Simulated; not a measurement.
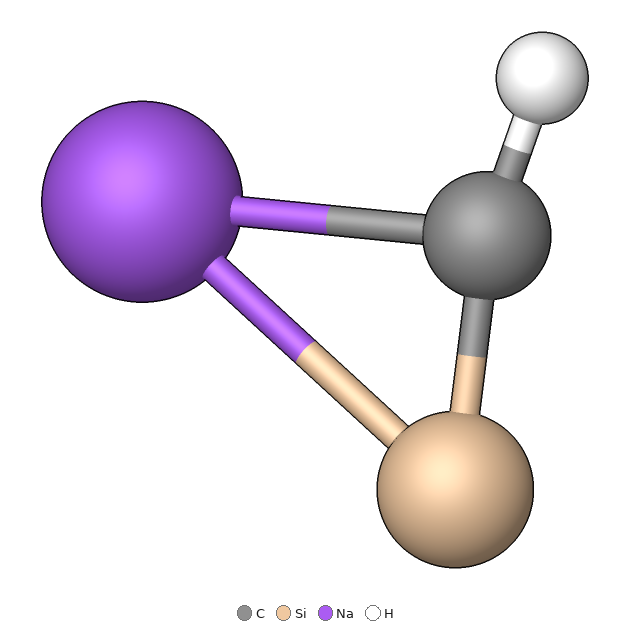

The picture shows a molecular structure as a ball-and-stick model.

The computed structure is the end point of a PBE0-D4/def2-TZVP optimisation. No frequency run is at hand to confirm it as a minimum.

### Give the formula.

CHNaSi, 4 atoms: 1 carbon, 1 hydrogen, 1 sodium and 1 silicon.

### Give the symmetry (Schoenflies symbol).

Cs.

### How many bonds of each kind are drawn?

1 C–Si, 1 Na–Si, 1 C–Na, 1 C–H. Sticks follow a distance rule.

The PBE0-D4/def2-TZVP relaxation behind this (4 atoms in its input) took 41 s of wall time on 2 threads of Arm Neoverse N1. The host was shared, so the time is rough. The program was a development build.
